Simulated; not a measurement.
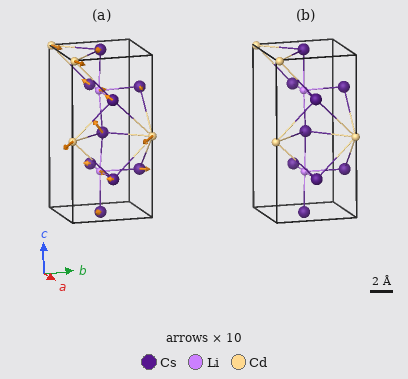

The structure of crystalline Cs$_{3}$LiCd (a generated structure, set up in P1) (coarse preliminary run) before (left) and after (right) a relaxation, at one scale. The orange arrows give the displacements (the part carried along by the change of the cell is left out), 10 times their true length.

The picture is a ball-and-stick view of the cell of the calculation, seen slightly off an axis.

All numbers below come from an electronic-structure code, DFT PBE, scalar-relativistic, plane waves, PAW.

The input:
```yaml
crystal:
  lattice:
    - [-7.6179209013, 0.0138539794, 0.0690105638]
    - [0.0690105638, -0.0360893679, -7.6507467324]
    - [0.0277079589, -15.1686532829, -0.0721787357]
  atoms:
    - { symbol: Cs, position: [0.0039965628, 0.5041020055, 0.7404978224] }
    - { symbol: Cs, position: [0.0037537331, 0.5096907645, 0.2525066366] }
    - { symbol: Cs, position: [0.4846026026, 0.4994358114, 0.0014979265] }
    - { symbol: Cs, position: [0.501557521, 0.5210970592, 0.4918647981] }
    - { symbol: Cs, position: [0.498421798, -0.0116012174, 0.7585747506] }
    - { symbol: Cs, position: [0.5080450849, -0.0180990865, 0.2519678027] }
    - { symbol: Li, position: [0.4987907776, 0.4776145814, 0.7511876933] }
    - { symbol: Li, position: [0.5077477052, 0.485549906, 0.2553516675] }
    - { symbol: Cd, position: [-6.9298e-05, 0.02712136, -0.0037208547] }
    - { symbol: Cd, position: [-0.006846487, 0.0050888159, 0.500271757] }
basis:
  ecutwfc: 420
kpoints:
  mp_grid: { grid: [4, 4, 2] }
hamiltonian:
  xc: pbe
scf:
  occupations: { method: gaussian, width: 0.2 }
  lower_state_search: "off"
output:
  forces: true
  stress: true
  eigenvalues: true
relax:
  adjacent_minimum: "off"
  f_tol: 0.025
  max_steps: 60
  cell: { stress_tol: 0.25 }
```

Command:
```bash
dft run input.yaml --threads 1 --pin off --max-ram 2048MiB --backend cpu --events-out ev --progress --plain --runs-dir out
```

> Summarise the run.

The run was cut off at its time limit before the relaxation converged, so the last structure is only a point on the way. The energy falls by 3.8 meV per atom in 2 geometry steps. Largest force component: 0.21 eV/Å at the start, 0.025 eV/Å at the end. Pressure: 0.01 GPa at the start and 0.00 GPa at the end. The atom that moves furthest relative to the cell is Cs4 (0.17 Å along [1 −3 2]). By element the largest moves are Cs 0.17 Å, Cd 0.16 Å, Li 0.08 Å. The drawn cell changes as follows: a 7.618 → 7.624 Å (+0.1 %), b 7.651 → 7.636 Å (−0.2 %), c 15.169 → 15.212 Å (+0.3 %), α 89.5° → 89.8°, β 90.2° → 90.1°, γ 91.0° → 90.6°; the volume changes by +0.2 %. Near-neighbour distances that change, for instance: Cs2–Cd9 5.522 → 5.706 Å, Cs3–Cd9 5.385 → 5.201 Å, Cs1–Cd9 5.301 → 5.129 Å, Cs4–Li8 3.601 → 3.772 Å. Among the angles between lasting bonds that change: Li7–Cs4–Li8 170.8° → 176.1°, Cs3–Li8–Cs4 173.1° → 178.2°, Cs3–Li7–Cs4 172.5° → 177.3°. The space group stays P1 (No. 1). Cost: 6.6 min on 1 thread of Arm Neoverse V1, with other jobs on the host, peak memory 1.2 GiB.
